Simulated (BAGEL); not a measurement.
**SiPH5 (SMILES [SiH3]P) at PBE0/def2-SVPD (density fitting with qzvpp-jkfit)**

What is the energy change on altering one bond length of SiPH5 at PBE0/def2-SVPD (density fitting with qzvpp-jkfit)? 

The calculation is run with BAGEL 1.2.2.

1 further run of the same task is left out (set aside as unsound or not needed).

## (1) The system as given

The species is SiPH5 (7 atoms), meant as a singlet with charge 0. As SMILES, `[SiH3]P`. The shape is that of a GFN2-xTB optimisation.

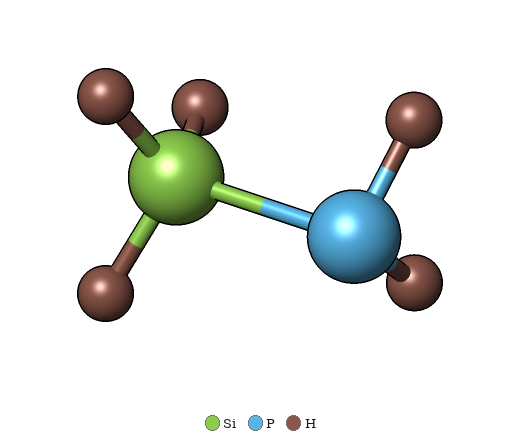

Viewed from a chosen angle; silicon green, phosphorus blue, hydrogen brown.

## (2) The energy at PBE0/def2-SVPD (density fitting with qzvpp-jkfit)

Input file job.json:

```json
{ "bagel": [

{
  "title": "molecule",
  "basis": "def2-svpd.json",
  "df_basis": "qzvpp-jkfit",
  "angstrom": "true",
  "geometry": [
    { "atom": "Si", "xyz": [   -0.640830,   -0.361550,   -0.395920 ] },
    { "atom": "P", "xyz": [    1.061310,   -0.009120,    1.007680 ] },
    { "atom": "H", "xyz": [   -1.825500,   -0.602940,    0.426340 ] },
    { "atom": "H", "xyz": [   -0.298920,   -1.544330,   -1.184630 ] },
    { "atom": "H", "xyz": [   -0.890510,    0.768910,   -1.293660 ] },
    { "atom": "H", "xyz": [    0.664680,    1.260240,    1.387120 ] },
    { "atom": "H", "xyz": [    1.929760,    0.488790,    0.053060 ] }
  ]
},
{ "title": "ks", "xc_func": "pbe0" },
{ "title": "print", "file": "orbitals.molden", "orbitals": "true" }

]}
```

The basis set def2-SVPD is read from a file made from the Basis Set Exchange's data (not shown).

Run with:

```sh
BAGEL_NUM_THREADS=1 BAGEL job.json > job.out
```

Standard output:

```text
* using 1 threads per process

  ===============================================================
  ===============================================================

  *** Geometry ***

  { "atom" : "Si", "xyz" : [     -1.210993,     -0.683230,     -0.748180 ] },
  { "atom" : "P", "xyz" : [      2.005585,     -0.017234,      1.904239 ] },
  { "atom" : "H", "xyz" : [     -3.449695,     -1.139391,      0.805666 ] },
  { "atom" : "H", "xyz" : [     -0.564877,     -2.918361,     -2.238626 ] },
  { "atom" : "H", "xyz" : [     -1.682820,      1.453029,     -2.444663 ] },
  { "atom" : "H", "xyz" : [      1.256063,      2.381508,      2.621277 ] },
  { "atom" : "H", "xyz" : [      3.646718,      0.923679,      0.100269 ] },

  Number of auxiliary basis functions:      346

  Since a DF basis is specified, we compute 2- and 3-index integrals:
    o Being stored without compression. Storage requirement is 0.021 GB

  Number of basis functions:       88
  Number of electrons      :       34

    * METHOD: MOLECULE                             0.10

  *** Kohn-Sham DFT ***

    * Removing 10522 points whose weight is below 1.00e-10
    * Grid points: 93820

  === Nuclear Repulsion ===
    91.5029754670

       - DIIS with orbital gradients will be used.

  === KS iteration (pbe0 / def2-svpd.json) ===
      0       -619.00301027          0.07960389           0.27
      1       -621.50437718          0.10243492           0.26
      2       -618.14814554          0.10864190           0.26
      3       -631.35151329          0.06417847           0.26
      4       -633.29223317          0.01453553           0.26
      5       -633.37867586          0.00424955           0.26
      6       -633.38458487          0.00100871           0.26
      7       -633.38502465          0.00029634           0.26
      8       -633.38506643          0.00003308           0.26
      9       -633.38506679          0.00001023           0.26
     10       -633.38506682          0.00000306           0.26
     11       -633.38506682          0.00000038           0.26
     12       -633.38506682          0.00000015           0.26
     13       -633.38506682          0.00000003           0.26
     14       -633.38506682          0.00000002           0.26
     15       -633.38506682          0.00000000           0.26
    * SCF iteration converged.

    * Permanent dipole moment:
           (    0.085419,    -0.201724,     0.196790) a.u.

    * METHOD: KS                                   4.60

    * METHOD: PRINT                                0.01

  ===============================================================
```

Wall time 5.1 s (1 thread of Arm Neoverse V2, shared host); peak memory 0.38 GiB.

## (3) The distorted shape at the same level

Input file input.json:

```json
{ "bagel" : [

{
  "title" : "molecule",
  "basis" : "def2-svpd.json",
  "df_basis" : "qzvpp-jkfit",
  "angstrom" : true,
  "geometry" : [
    { "atom" : "Si", "xyz" : [   -0.323532,   -1.377020,   -0.699467 ] },
    { "atom" : "P", "xyz" : [    1.378608,   -1.024590,    0.704133 ] },
    { "atom" : "H", "xyz" : [   -1.508202,   -1.618410,    0.122793 ] },
    { "atom" : "H", "xyz" : [    0.018378,   -2.559800,   -1.488177 ] },
    { "atom" : "H", "xyz" : [   -0.573212,   -0.246560,   -1.597207 ] },
    { "atom" : "H", "xyz" : [    0.664680,    1.260240,    1.387120 ] },
    { "atom" : "H", "xyz" : [    2.247058,   -0.526680,   -0.250487 ] }
  ]
},
{ "title" : "ks", "xc_func" : "pbe0" },
{ "title" : "print", "file" : "orbitals.molden", "orbitals" : true }

]}
```

The basis set def2-SVPD is read from a file made from the Basis Set Exchange's data (not shown).

Run with:

```sh
BAGEL_NUM_THREADS=1 BAGEL input.json > input.out
```

Standard output:

```text
* using 1 threads per process

  ===============================================================
  ===============================================================

  *** Geometry ***

  { "atom" : "Si", "xyz" : [     -0.611387,     -2.602191,     -1.321801 ] },
  { "atom" : "P", "xyz" : [      2.605192,     -1.936194,      1.330619 ] },
  { "atom" : "H", "xyz" : [     -2.850089,     -3.058352,      0.232045 ] },
  { "atom" : "H", "xyz" : [      0.034729,     -4.837321,     -2.812247 ] },
  { "atom" : "H", "xyz" : [     -1.083214,     -0.465931,     -3.018284 ] },
  { "atom" : "H", "xyz" : [      1.256063,      2.381508,      2.621277 ] },
  { "atom" : "H", "xyz" : [      4.246324,     -0.995281,     -0.473352 ] },

  Number of auxiliary basis functions:      346

  Since a DF basis is specified, we compute 2- and 3-index integrals:
    o Being stored without compression. Storage requirement is 0.021 GB

  Number of basis functions:       88
  Number of electrons      :       34

    * METHOD: MOLECULE                             0.10

  *** Kohn-Sham DFT ***

    * Removing 9818 points whose weight is below 1.00e-10
    * Grid points: 94524

  === Nuclear Repulsion ===
    88.2109487129

       - DIIS with orbital gradients will be used.

  === KS iteration (pbe0 / def2-svpd.json) ===
      0       -618.98119263          0.07736278           0.30
      1       -621.54172064          0.08147563           0.28
      2       -616.75739558          0.11072085           0.27
      3       -631.61577791          0.05399463           0.27
      4       -631.07475483          0.05185432           0.27
      5       -632.83292423          0.02420867           0.27
      6       -633.00217981          0.02182027           0.27
      7       -633.22416360          0.00805299           0.27
      8       -633.27012464          0.00179968           0.27
      9       -633.27152634          0.00060805           0.27
     10       -633.27173668          0.00015517           0.27
     11       -633.27174628          0.00001896           0.27
     12       -633.27174651          0.00000469           0.27
     13       -633.27174652          0.00000158           0.27
     14       -633.27174652          0.00000071           0.28
     15       -633.27174652          0.00000036           0.27
     16       -633.27174652          0.00000022           0.27
     17       -633.27174652          0.00000007           0.27
     18       -633.27174652          0.00000002           0.27
     19       -633.27174652          0.00000001           0.27
    * SCF iteration converged.

    * Permanent dipole moment:
           (    0.008391,     0.225711,     0.414288) a.u.

    * METHOD: KS                                   5.84

    * METHOD: PRINT                                0.01

  ===============================================================
```

It took 6.3 s on 1 thread of Arm Neoverse V2, shared host; peak memory 0.38 GiB.

## (4) Outcome

Level: PBE0/def2-SVPD (density fitting with qzvpp-jkfit).

| quantity | value |
| --- | --- |
| first shape: total energy | -633.38507 Eh |
| first shape: dipole moment | 0.75 D |
| first shape: HOMO energy | -7.50 eV |
| first shape: LUMO energy | 0.28 eV |
| first shape: HOMO–LUMO gap | 7.77 eV |
| distorted shape: total energy | -633.27175 Eh |
| distorted shape: dipole moment | 1.20 D |
| distorted shape: HOMO energy | -7.46 eV |
| distorted shape: LUMO energy | -3.35 eV |
| distorted shape: HOMO–LUMO gap | 4.11 eV |
| energy change with the P2–H6 bond stretched from 1.383 to 2.489 Å | 3.084 eV |

In words: With the P2–H6 bond stretched from 1.383 to 2.489 Å the energy rises by 3.08 eV (298 kJ/mol). The first shape isn't relaxed at this level, so the change isn't measured from a minimum. A restricted reference can't describe the breaking bond well at this length.
